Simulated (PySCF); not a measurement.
**C$_{5}$H$_{11}$N (SMILES C1CCNCC1): density, localisation and related maps**

Input file:

```
{"job": {"kind": "uv", "xc": "PBE0", "basis": "def2-SVPD", "nstates": 6, "ntriplets": 2}, "charge": 0, "multiplicity": 1}
C      1.057832    -0.717110     0.418517
C     -0.081596    -1.346840    -0.381124
C     -1.380507    -0.573246    -0.124004
N     -1.266887     0.842397    -0.423957
C     -0.182697     1.453982     0.322626
C      1.169212     0.769886     0.085563
H      0.854364    -0.832154     1.486185
H      1.999586    -1.224998     0.198107
H     -0.209610    -2.393961    -0.101626
H      0.156731    -1.308808    -1.447986
H     -1.653885    -0.661093     0.932342
H     -2.196788    -0.985101    -0.722796
H     -1.092477     0.958779    -1.419164
H     -0.131477     2.510347     0.046835
H     -0.442472     1.390126     1.384104
H      1.455323     0.888836    -0.963448
H      1.938349     1.240988     0.699916
```

Command:

```sh
OMP_NUM_THREADS=1 python probes_run.py task.json out
```

Geometry: GFN2-xTB.

Method: PySCF, PBE0/def2-SVPD, SCF density, gas phase.

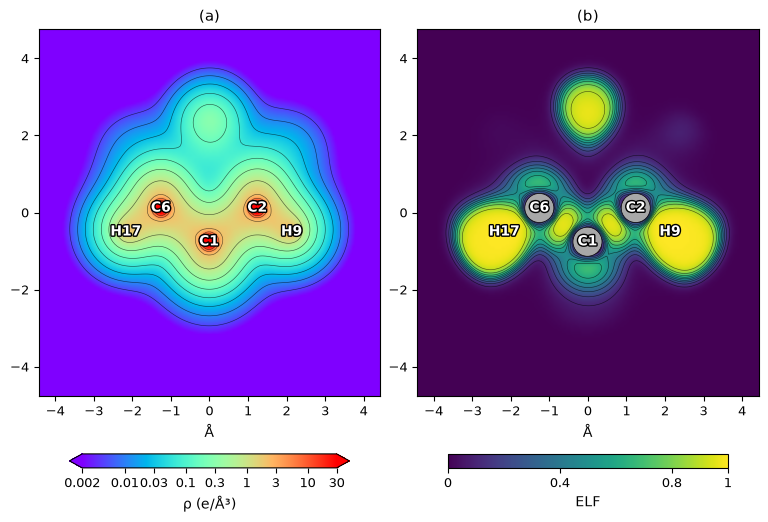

Figure 1. (a) total electron density; (b) electron localisation function on the plane of atoms C1, C2 and H9. Grey discs cover the atomic cores in the ELF map.

> What does the map show?

The section cuts through C and H sites. C–C (1.53 Å): ρ is about 1.6 e/Å³ halfway; the ELF peaks at about 0.95 between the atoms: a shared electron pair. C–H (1.09 Å): ρ is about 1.9 e/Å³ halfway; the ELF climbs to about 1 towards the hydrogen, as it does in any bond to H (an ordinary covalent bond to hydrogen).

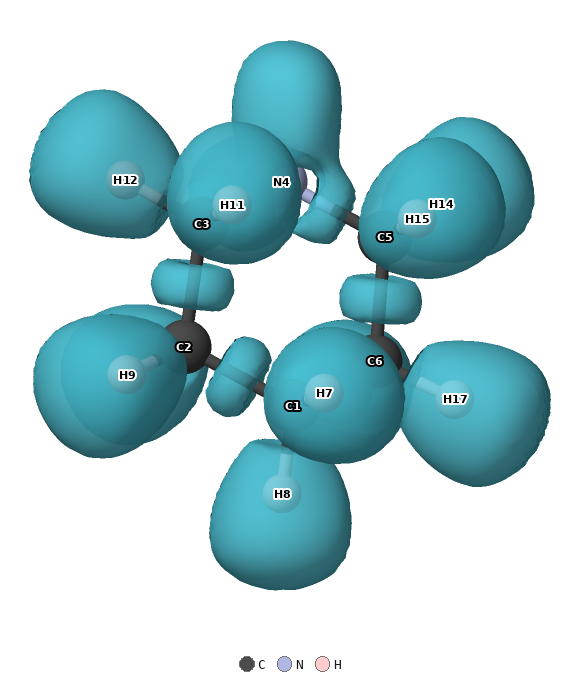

Figure 2. Isosurface of the electron localisation function at 0.75 (cyan), seen at a tilt. Only the valence region is drawn (cores and ρ < 0.01 e/Å³ removed).

> What do the ELF domains correspond to?

The surface consists of four regions between bonded C–C atoms (shared pairs), ten regions around hydrogen nuclei and one joined region spread over several atoms (H, N), in which their bonds and any lone pairs are merged.


C–N (1.45 Å): the ELF peaks at about 0.95 between the atoms: a shared electron pair.

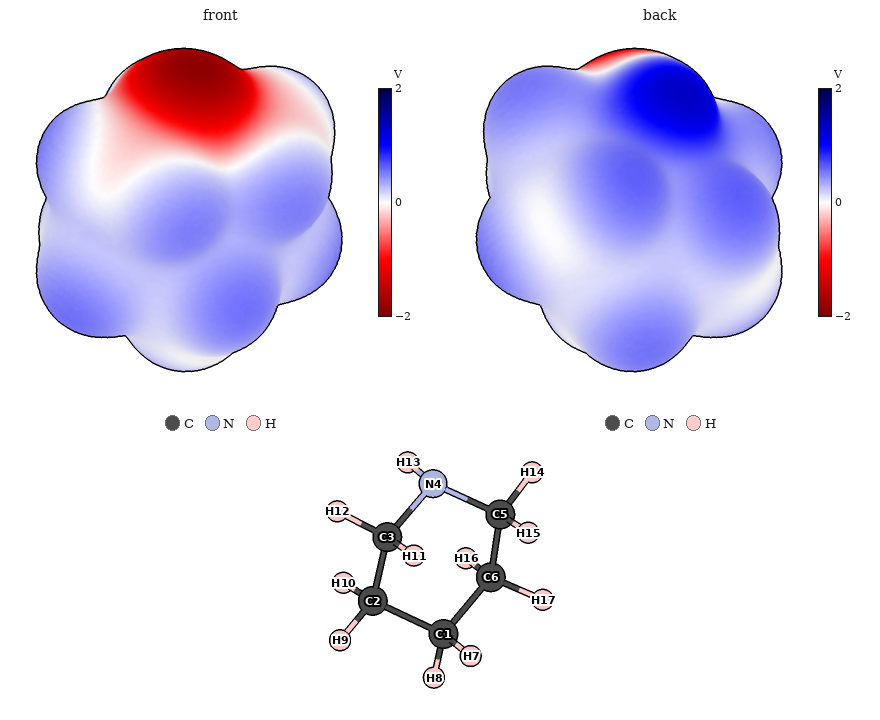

Figure 3. The electrostatic potential painted on the density surface at 0.002 e/bohr³, seen from the front and from behind; red is negative and blue positive. The bare structure is drawn below in the same view.

> Which sites attract a positive test charge, and which a negative one?

A positive charge is drawn to the negative regions and a negative charge to the positive ones. The most negative region (about −1.8 V) lies over N4, the most positive (about +1.3 V) over H13. N4 is a likely acceptor of a hydrogen bond.

> How polar is the molecule by this calculation?

Its dipole moment is 1.21 D.

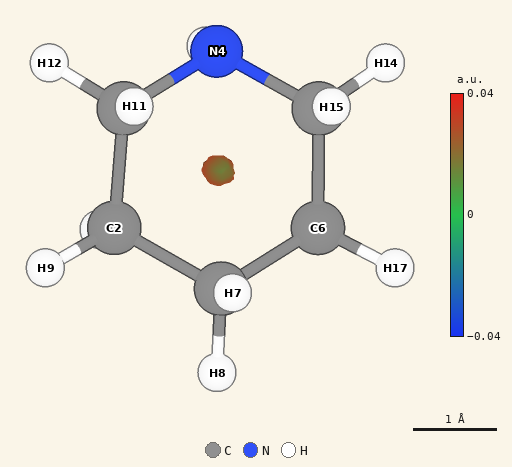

Figure 4. Non-covalent interaction (NCI) plot: the surface where the reduced density gradient is 0.5, for densities under 0.05 a.u., coloured by sign(λ₂)ρ; seen at a tilt.

> What holds or crowds the atoms apart from the covalent bonds?

Inside the ring or cage of C1, C2, C3, N4, C5 and C6: steric crowding (red).

The TDDFT PBE0/def2-SVPD run behind this (17 atoms in its input) needed 30 s of wall time on one thread of Intel Xeon Platinum 8375C, with a peak memory of 0.85 GiB. The host was shared with other jobs.
